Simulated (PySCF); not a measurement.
Single-point calculation of GaH$_{2}$SCl

The run: single-point calculation of GaH$_{2}$SCl. Method and program: RPA (BP86)/def2-SVP, RKS (PySCF 2.14.0).

The geometry comes from this level: GFN2-xTB.

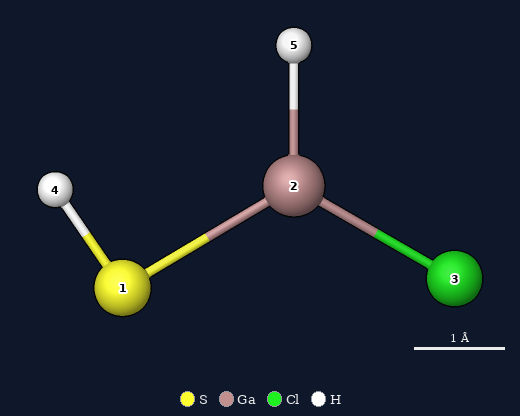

The input geometry (ball-and-stick view, seen on its broad side; atoms are numbered from 1 in the order of the input). Sticks mark near contacts. Bond lengths as drawn: Cl–Ga 2.08 Å, Ga–H 1.57 Å, Ga–S 2.22 Å and H–S 1.33 Å.

Input (job.py)
```python
from pyscf import gto, dft
from pyscf.gw.rpa import RPA

mol = gto.Mole()
mol.atom = 'mol.xyz'
mol.basis = 'def2-svp'
mol.max_memory = 1860
mol.verbose = 3
mol.charge = 0
mol.build()

calc0 = dft.RKS(mol, xc='bp86')
calc0.conv_tol = 1e-10
calc0.grids.level = 0
calc0.kernel()
if not calc0.converged:
    calc0 = calc0.newton().run(calc0.mo_coeff, calc0.mo_occ)

rpa = RPA(calc0, frozen=19)
rpa.kernel()
e_exx = calc0.to_hf().energy_tot(calc0.make_rdm1())
etot = e_exx + rpa.e_corr
print('E(%s) = %.9f' % ('BP86', etot))
```

File mol.xyz
```
5

S     -1.620700    -0.369640    -0.284840
Ga     0.545940    -0.105960     0.130660
Cl     1.703140    -1.764960     0.607290
H     -1.827390     0.924510    -0.519120
H      1.199010     1.316050     0.066010
```

Launched with:
```bash
OMP_NUM_THREADS=1 python job.py
```

The program's output
```
converged SCF energy = -2784.24281884594
E(RPA) = -2782.74758444371  E_corr = -0.746688552822216  E_hf = -2782.00089589089
E(BP86) = -2781.724371035
```

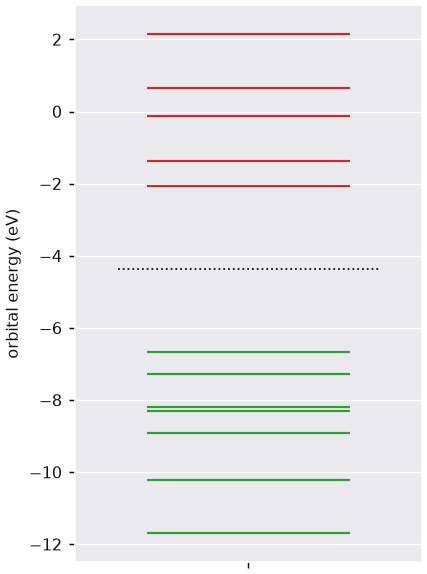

Orbital energies near the frontier (SCF reference); the dotted line parts filled from empty levels, and levels within 0.02 eV of each other stand side by side. Highest filled −6.67 eV, lowest empty −2.07 eV, 4.60 eV apart.

Key numbers

| quantity | value |
| --- | --- |
| outcome | converged |
| total energy | −2781.724371 hartree |
| SCF energy | −2784.242819 hartree |
| correlation energy | −0.746689 hartree |
| basis functions | 78 |
| HOMO of the SCF reference | −6.67 eV |
| LUMO of the SCF reference | −2.07 eV |
| hardware | 1 thread of Arm Neoverse V1, 24 GiB of memory available, shared host |
| wall time | 2.4 s |
| peak memory | 0.18 GiB |
